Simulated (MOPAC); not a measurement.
# Run report: LiHO, geometry relaxation

The run: geometry relaxation of LiHO, SMILES [Li][OH]. Method and program: MNDOD, closed shell (MOPAC 23.2.5).

The atoms were displaced at random from an optimised geometry.

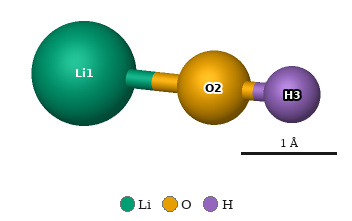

**Figure 1.** The starting structure (ball-and-stick view, seen at a tilt; atoms are numbered from 1 in the order of the input). Sticks mark near contacts.

Results in brief:

- outcome: converged
- total energy: −12.627996 hartree
- dispersion energy: 0.000000 hartree
- heat of formation: −57.31 kcal/mol
- basis functions: 9
- largest force: 0.000 eV/Å
- HOMO: −10.07 eV
- LUMO: −0.19 eV
- dipole moment: 2.78 D
- hardware: 1 thread of Arm Neoverse N1, 98 GiB of memory available, shared host
- peak memory: 0.077 GiB

Notes:

MOPAC's energies along a path are heats of formation.

Input (run.mop):
```
MNDOD DISP GRADIENTS BONDS GNORM=0.01 CYCLES=300 AUX(PRECISION=6) THREADS=1
HLiO
[Li][OH]
Li 0.952573 1 0.722880 1 0.601393 1
O -0.138805 1 -0.112793 1 -0.086965 1
H -0.796951 1 -0.618254 1 -0.482804 1
```

Run as:
```bash
mopac run.mop
```

Output:
```
MOPAC v23.2.5
MNDOD CALCULATION RESULTS

 *  MNDOD      - The MNDOD Hamiltonian to be used
 *  THREADS=1  - MULTI-THREADING NOT USED
 *  CYCLES=    - DO A MAXIMUM OF 300 STEPS
 *  GNORM      - EXIT WHEN GRADIENT NORM DROPS BELOW 0.010
 *  AUX        - OUTPUT AUXILIARY INFORMATION
 *  GRADIENTS  - ALL GRADIENTS TO BE PRINTED
 *  DISP       - PRINT DISPERSION AND HYDROGEN BOND ENERGIES
 *  BONDS      - FINAL BOND-ORDER MATRIX TO BE PRINTED
MNDOD DISP GRADIENTS BONDS GNORM=0.01 CYCLES=300 AUX(PRECISION=6) THREADS=1
 HLiO
 [Li][OH]
   ATOM   CHEMICAL          X               Y               Z
  NUMBER   SYMBOL      (ANGSTROMS)     (ANGSTROMS)     (ANGSTROMS)

     1      Li          0.95257300  *   0.72288000  *   0.60139300  *
     2       O         -0.13880500  *  -0.11279300  *  -0.08696500  *
     3       H         -0.79695100  *  -0.61825400  *  -0.48280400  *

          CARTESIAN COORDINATES

    NO.       ATOM           X           Y           Z

     1        Li          0.9526      0.7229      0.6014
     2         O         -0.1388     -0.1128     -0.0870
     3         H         -0.7970     -0.6183     -0.4828

           Empirical Formula: H O Li  =     3 atoms

      MOLECULAR POINT GROUP   :   C*v

      RHF CALCULATION, NO. OF DOUBLY OCCUPIED LEVELS = 4

          Geometry optimization using EF

          DIAGONAL MATRIX USED AS START HESSIAN
```

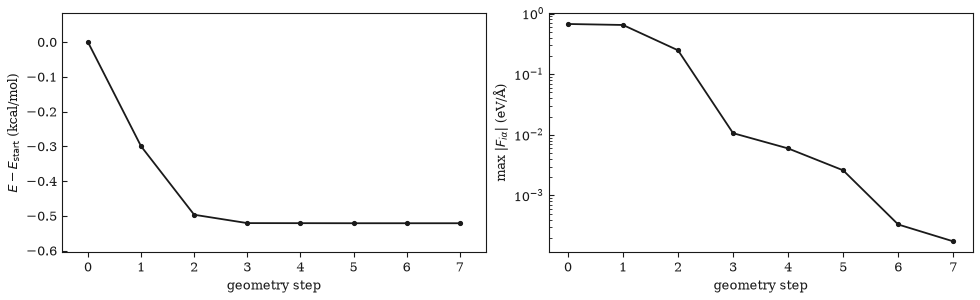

**Figure 2.** Progress of the relaxation, step by step (steps are counted from 0).

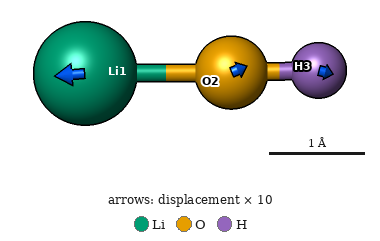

**Figure 3.** The starting structure with the displacements as blue arrows, magnified 10 times (ball-and-stick view, seen at a tilt). The two geometries are laid on each other by the best rigid fit. Over 7 geometry steps the energy falls by 0.52 kcal/mol. The largest force component goes from 0.67 to 0.00017 eV/Å. Li1 moves most after the best rigid fit: 0.034 Å. Largest moves by element: Li 0.034 Å, O 0.019 Å, H 0.017 Å. Distances before and after: Li1–O2 1.537 → 1.588 Å. (Atoms are counted from 1 in the order of the input.)

```
 CYCLE:     1 TIME:   0.000 TIME LEFT:  2.00D  GRAD.:    29.760 HEAT: -56.78757
 CYCLE:     2 TIME:   0.000 TIME LEFT:  2.00D  GRAD.:    26.130 HEAT: -57.08710
 CYCLE:     3 TIME:   0.000 TIME LEFT:  2.00D  GRAD.:    10.533 HEAT: -57.28415
 CYCLE:     4 TIME:   0.000 TIME LEFT:  2.00D  GRAD.:     0.475 HEAT: -57.30818
 CYCLE:     5 TIME:   0.008 TIME LEFT:  2.00D  GRAD.:     0.221 HEAT: -57.30836
 CYCLE:     6 TIME:   0.000 TIME LEFT:  2.00D  GRAD.:     0.079 HEAT: -57.30855
 CYCLE:     7 TIME:   0.000 TIME LEFT:  2.00D  GRAD.:     0.013 HEAT: -57.30857
 CYCLE:     8 TIME:   0.000 TIME LEFT:  2.00D  GRAD.:     0.008 HEAT: -57.30857

     GRADIENT =  0.00753 IS LESS THAN CUTOFF =  0.01000

 -------------------------------------------------------------------------------
 MNDOD DISP GRADIENTS BONDS GNORM=0.01 CYCLES=300 AUX(PRECISION=6) THREADS=1
 HLiO
 [Li][OH]

     GEOMETRY OPTIMISED USING EIGENVECTOR FOLLOWING (EF).
     SCF FIELD WAS ACHIEVED

                              MNDOD CALCULATION

          FINAL HEAT OF FORMATION =        -57.30857 KCAL/MOL =    -239.77906 KJ/MOL

          TOTAL ENERGY            =      -7924.34286 KCAL/MOL = ELECTRONIC ENERGY + CORE-CORE REPULSION
          ENERGY OF ATOMS         =       7867.03429 KCAL/MOL
                              SUM =        -57.30857 KCAL/MOL
          DISPERSION ENERGY       =          0.00000 KCAL/MOL
                              SUM =        -57.30857 KCAL/MOL = FINAL HEAT OF FORMATION

          TOTAL ENERGY            =       -343.62529 EV
          ELECTRONIC ENERGY       =       -467.56249 EV
          CORE-CORE REPULSION     =        123.93720 EV
          COSMO AREA              =         69.44 SQUARE ANGSTROMS
          COSMO VOLUME            =         51.53 CUBIC ANGSTROMS

          GRADIENT NORM           =          0.00753          =       0.00435 PER ATOM
          IONIZATION POTENTIAL    =         10.067751 EV
          HOMO LUMO ENERGIES (EV) =        -10.068 -0.194
          NO. OF FILLED LEVELS    =          4
          MOLECULAR WEIGHT        =         23.9473         POINT GROUP:  C*v

          MOLECULAR DIMENSIONS (Angstroms)

            Atom       Atom       Distance
            H     3   Li     1     2.50654
            O     2   Li     1     0.00009
            H     3   Li     1     0.00000

          SCF CALCULATIONS        =         10

          WALL-CLOCK TIME         =      0.016 SECONDS
          COMPUTATION TIME        =      0.015 SECONDS

       FINAL  POINT  AND  DERIVATIVES

   PARAMETER     ATOM    TYPE            VALUE        GRADIENT
      1          1 Li    CARTESIAN X     0.976896     -0.001647  KCAL/ANGSTROM
      2          1 Li    CARTESIAN Y     0.741697     -0.000164  KCAL/ANGSTROM
      3          1 Li    CARTESIAN Z     0.614279      0.002960  KCAL/ANGSTROM
      4          2  O    CARTESIAN X    -0.152630     -0.002397  KCAL/ANGSTROM
      5          2  O    CARTESIAN Y    -0.123720      0.003133  KCAL/ANGSTROM
      6          2  O    CARTESIAN Z    -0.091346     -0.001328  KCAL/ANGSTROM
      7          3  H    CARTESIAN X    -0.805694      0.004044  KCAL/ANGSTROM
      8          3  H    CARTESIAN Y    -0.624095     -0.002969  KCAL/ANGSTROM
      9          3  H    CARTESIAN Z    -0.499161     -0.001633  KCAL/ANGSTROM

   ATOM   CHEMICAL          X               Y               Z
  NUMBER   SYMBOL      (ANGSTROMS)     (ANGSTROMS)     (ANGSTROMS)

     1      Li          0.97689563  *   0.74169705  *   0.61427881  *
     2       O         -0.15262978  *  -0.12371994  *  -0.09134627  *
     3       H         -0.80569371  *  -0.62409547  *  -0.49916098  *

                             CARTESIAN COORDINATES

   1   Li        0.976895629     0.741697054     0.614278806
   2    O       -0.152629776    -0.123719936    -0.091346270
   3    H       -0.805693709    -0.624095469    -0.499160978

           Empirical Formula: H O Li  =     3 atoms

      MOLECULAR POINT GROUP   :   C*v

                  EIGENVALUES
 -36.88334 -15.66112 -10.06775 -10.06775  -0.19418   3.42607   3.42607   5.91137
   9.01464

              NET ATOMIC CHARGES AND DIPOLE CONTRIBUTIONS

  ATOM NO.   TYPE          CHARGE      No. of ELECS.   s-Pop       p-Pop
    1         Li           0.346118        0.6539     0.06489     0.58899
    2          O          -0.507279        6.5073     1.69492     4.81236
    3          H           0.161161        0.8388     0.83884
 DIPOLE           X         Y         Z       TOTAL
 POINT-CHG.     1.372     1.051     0.857     1.930
 HYBRID         0.604     0.463     0.378     0.850
 SUM            1.977     1.514     1.235     2.780

          ATOMIC ORBITAL ELECTRON POPULATIONS

     Atom    s        px        py        pz
    1 Li   0.06489   0.20594   0.19430   0.18875
    2  O   1.69492   1.49126   1.62794   1.69316
    3  H   0.83884

          BONDING CONTRIBUTION OF EACH M.O.

  1.0541  1.8728  0.6478  0.6478 -0.0049 -0.6478 -0.6478 -1.0447 -1.8773

            (VALENCIES)   BOND ORDERS

     1 Li     (1.156)     2  O 1.137     3  H 0.018

     2  O     (2.093)     1 Li 1.137     3  H 0.956

     3  H     (0.974)     2  O 0.956     1 Li 0.018

 *                    *
 * JOB ENDED NORMALLY *
 *                    *

 TOTAL JOB TIME:             0.02 SECONDS

 == MOPAC DONE ==
```

Trajectory as extended XYZ (Å, eV, eV/Å), 8 frames, from step=0 to step=7:
```
3
Properties=species:S:1:pos:R:3:forces:R:3 step=0 energy=-2.46254
Li    0.9526    0.7229    0.6014    0.6406   0.4918   0.3865
O    -0.1388   -0.1128   -0.0870   -0.6718  -0.5183  -0.3768
H    -0.7970   -0.6183   -0.4828    0.0312   0.0265  -0.0097
3
Properties=species:S:1:pos:R:3:forces:R:3 step=1 energy=-2.47553
Li    0.9660    0.7331    0.6102    0.2387   0.1840   0.1341
O    -0.1479   -0.1197   -0.0933    0.4085   0.3109   0.2784
H    -0.7961   -0.6177   -0.4807   -0.6472  -0.4949  -0.4125
3
Properties=species:S:1:pos:R:3:forces:R:3 step=2 energy=-2.48408
Li    0.9790    0.7433    0.6157   -0.0434  -0.0334  -0.0263
O    -0.1529   -0.1240   -0.0916   -0.2039  -0.1562  -0.1308
H    -0.8100   -0.6274   -0.5016    0.2474   0.1896   0.1572
3
Properties=species:S:1:pos:R:3:forces:R:3 step=3 energy=-2.48512
Li    0.9768    0.7415    0.6149    0.0004   0.0006  -0.0041
O    -0.1523   -0.1234   -0.0923   -0.0106  -0.0093   0.0051
H    -0.8067   -0.6251   -0.4967    0.0102   0.0087  -0.0010
3
Properties=species:S:1:pos:R:3:forces:R:3 step=4 energy=-2.48513
Li    0.9768    0.7416    0.6147    0.0001   0.0002  -0.0030
O    -0.1524   -0.1235   -0.0921   -0.0031  -0.0032   0.0060
H    -0.8064   -0.6248   -0.4973    0.0031   0.0030  -0.0030
3
Properties=species:S:1:pos:R:3:forces:R:3 step=5 energy=-2.48513
Li    0.9769    0.7417    0.6144    0.0000   0.0000  -0.0009
O    -0.1526   -0.1236   -0.0916    0.0007   0.0002   0.0026
H    -0.8059   -0.6243   -0.4986   -0.0008  -0.0002  -0.0017
3
Properties=species:S:1:pos:R:3:forces:R:3 step=6 energy=-2.48514
Li    0.9769    0.7417    0.6143    0.0001   0.0000  -0.0002
O    -0.1526   -0.1237   -0.0914    0.0003   0.0000   0.0003
H    -0.8057   -0.6241   -0.4991   -0.0003   0.0000  -0.0001
3
Properties=species:S:1:pos:R:3:forces:R:3 step=7 energy=-2.48514
Li    0.9769    0.7417    0.6143    0.0001   0.0000  -0.0001
O    -0.1526   -0.1237   -0.0913    0.0001  -0.0001   0.0001
H    -0.8057   -0.6241   -0.4992   -0.0002   0.0001   0.0001
```

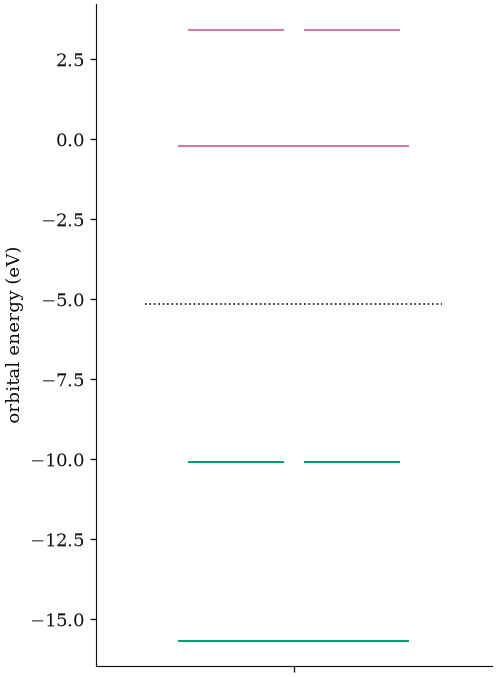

**Figure 4.** Orbital energies near the frontier; the dotted line parts filled from empty levels, and levels within 0.02 eV of each other stand side by side. Highest filled −10.07 eV, lowest empty −0.19 eV, 9.88 eV apart.
